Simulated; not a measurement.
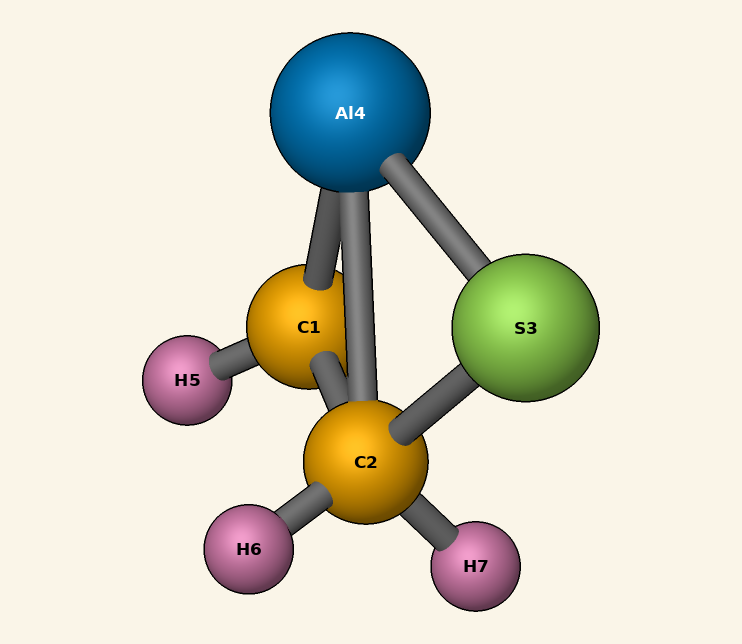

The questions are on Mulliken charges. Computed geometry: PBE0-D4/def2-TZVP optimisation. No frequency run is at hand to confirm it as a minimum. Properties computed with RKS PBE0-D4/def2-TZVP.

Give the Mulliken charges atom by atom.

```json
{"atom": "C1", "value (e)": "−0.41"}
{"atom": "C2", "value (e)": "−0.06"}
{"atom": "S3", "value (e)": "−0.24"}
{"atom": "Al4", "value (e)": "0.27"}
{"atom": "H5", "value (e)": "0.13"}
{"atom": "H6", "value (e)": "0.14"}
{"atom": "H7", "value (e)": "0.16"}
```

Mulliken values depend strongly on the basis set and can even reverse the polarity of a bond.

Time and hardware: the PBE0-D4/def2-TZVP run behind this (7 atoms in its input) needed 21 s (wall time) on 2 threads of Arm Neoverse V2. The host was shared, so the time is rough. The program was a development build.
